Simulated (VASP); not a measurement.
# States at the surface and inside: Pd(100)

A slab of 7 layers with Pd(100) faces, relaxed. Calculated in VASP with the PBEsol functional (a plane-wave cutoff of 320 eV and 11 × 11 × 1 k-points). The map gives each layer's density of states an atom. Energies come in steps of 0.2 eV.

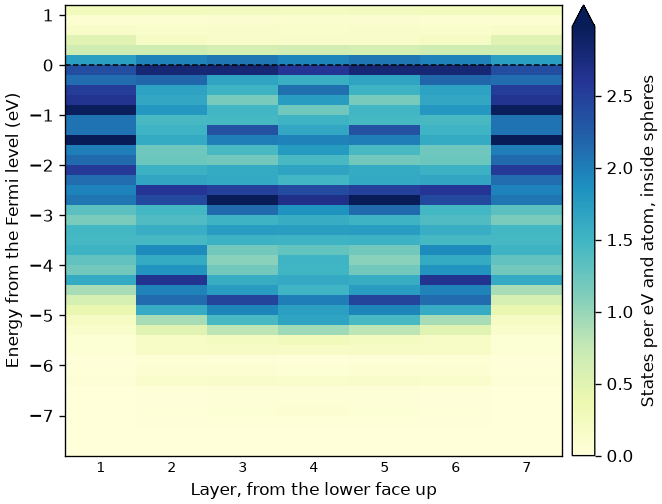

The filled d band is narrower in the outermost layers, with a standard deviation of 1.3 eV against 1.5 eV in the middle. Atoms with fewer neighbours have narrower bands, which is what this shows. The centre of the filled d band lies 0.6 eV higher in the outermost layers. The run leaves out spin–orbit coupling, which splits some of these bands by up to a few tenths of an eV.

Cost of the run (VASP, SCF, PBEsol, Pd, 7 atoms, k-mesh 11×11×1, cutoff 320 eV): 21 s of wall time on 4 MPI ranks of AMD EPYC 7R43 (Zen 3), shared host.
